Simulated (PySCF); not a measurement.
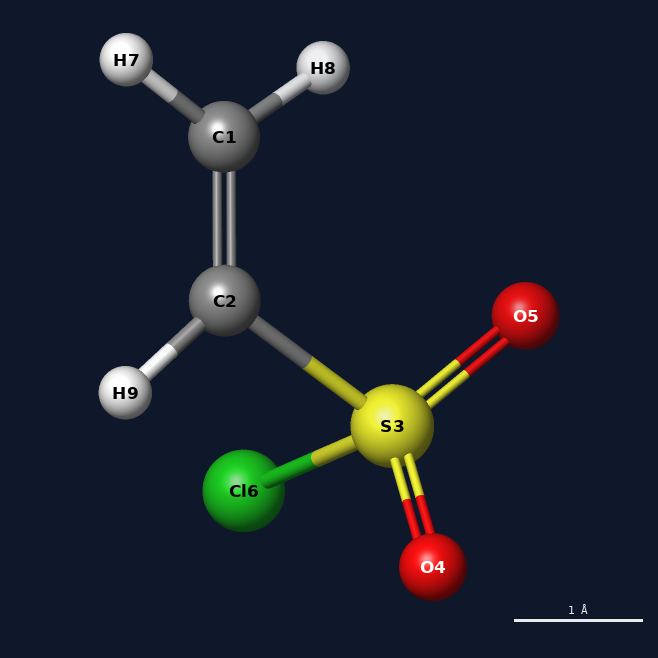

The view is orthographic, and the bar gives the scale. Geometry: a distorted geometry made from a computed GFN2-xTB structure, not a minimum.

Write Cartesian coordinates in Å in the frame of the picture: x to the right, y up, z towards the viewer, origin at the mean of the atomic positions.

```xyz
9
C2H3ClO2S
C   -0.52   1.33   0.39
C   -0.52   0.04   0.42
S    0.79  -0.94  -0.23
O    1.11  -2.04   0.57
O    1.84  -0.07  -0.74
Cl  -0.37  -1.44  -1.79
H   -1.29   1.93   0.83
H    0.25   1.87  -0.20
H   -1.30  -0.68   0.76
```

Time and hardware: the PBE0/pcSseg-1 NMR shielding run behind this (9 atoms in its input) took 14 s (wall time) on one thread (processor not recorded).
